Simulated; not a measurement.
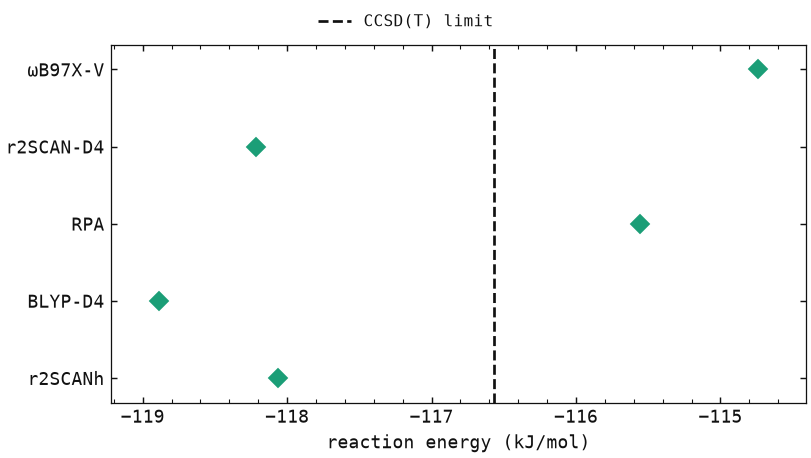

Electronic reaction energy of C₂H₅BF₂ (CCB(F)F) + C₂H₇N (CNC) → C₂H₆BF₂N (CN(C)B(F)F) + C₂H₆ (CC) (SMILES in brackets) at several levels (functionals in def2-TZVPP unless a basis is named), isolated molecules at PBE0-D4 triple-zeta geometries, minima by their frequencies, no zero-point or thermal terms. The line is frozen-core CCSD(T) at the basis limit (MP2 extrapolated from triple and quadruple zeta, plus CCSD(T) less MP2 in a smaller set). RPA holds a correlation term that converges slowly with the basis, so part of the distance to the limit is basis error. No dispersion term is added to r2SCANh.

What range do the values span, the line included?

Answer. From −118.9 kJ/mol (BLYP-D4) to −114.7 kJ/mol (ωB97X-V).

Which level comes closest to the line (CCSD(T) limit), and which misses most?

Answer. Closest RPA (−115.6 kJ/mol), against −116.6 kJ/mol; farthest BLYP-D4 (−118.9 kJ/mol).

Caveats: one conformer of each flexible molecule.
